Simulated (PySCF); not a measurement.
**C5H3F3NO (SMILES [NH]C(=O)/C=C/C(F)=C(F)F) (doublet): density, localisation and related maps**

```xyz
13

N     2.6146    1.8929    0.4391
C     1.7459    0.9784    0.7577
O     1.9182    0.4369    1.8678
C     0.6705    0.6685   -0.1843
C    -0.2490   -0.2637    0.0979
C    -1.3263   -0.6102   -0.7911
F    -1.4057    0.0445   -1.9628
C    -2.2553   -1.5419   -0.5308
F    -2.2774   -2.2484    0.5864
F    -3.2512   -1.8792   -1.3254
H     3.3535    2.0964    1.1000
H     0.6690    1.2312   -1.1051
H    -0.2113   -0.8049    1.0330
```

Geometry: GFN2-xTB.

Level of theory: PySCF 2.14.0, density-fitted response routines, UKS B3LYP, pcH-1 on C F H N O, non-relativistic, mean-field spin-orbit, GIAO.

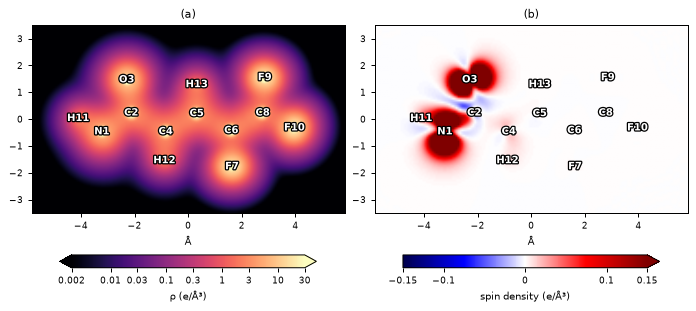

Figure 1. (a) electron density; (b) spin density (α minus β) on the molecular plane.

Read the bonding off the picture.

The plane passes through N, C, O, F and H nuclei. C–O (1.25 Å): the density is about 3 e/Å³ at the midpoint. C–N (1.30 Å): ρ at the midpoint is about 2.6 e/Å³. C–F (1.32 Å): ρ at the midpoint is about 2.5 e/Å³. C–C (1.34 Å): ρ at the midpoint is about 2.3 e/Å³. N–H (1.01 Å): the density is about 2.9 e/Å³ at the midpoint. The unpaired spin (1 electron) lies mostly on N1 (about 0.5) and O3 (about 0.5), in electrons by Hirshfeld's partition.

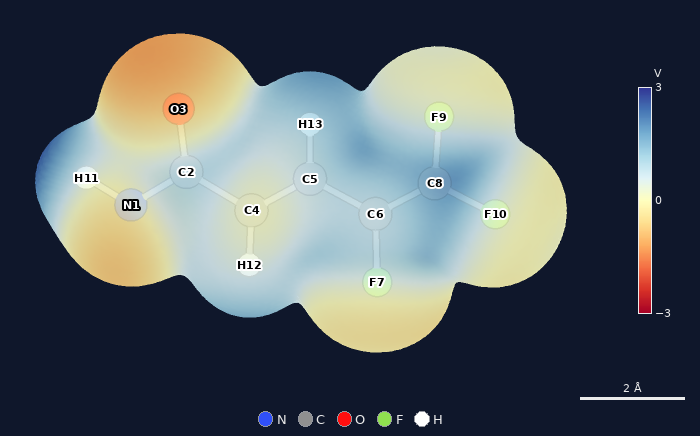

Figure 2. The molecular electrostatic potential painted on the density surface at 0.004 e/bohr³, seen at a tilt; the colour scale runs from red (negative) to blue (positive).

Describe the electrostatic potential map.

The most negative region (about −1.2 V, or −28 kcal/mol for a unit charge) lies over O3, the most positive (about +2.5 V, or +58 kcal/mol for a unit charge) over H11. O3 is a likely acceptor of a hydrogen bond.

Time and hardware: the PySCF run behind this (13 atoms in its input) took 97 s of wall time on one thread of Arm Neoverse V1, with a peak memory of 1 GiB. The host was shared, so the time is rough.
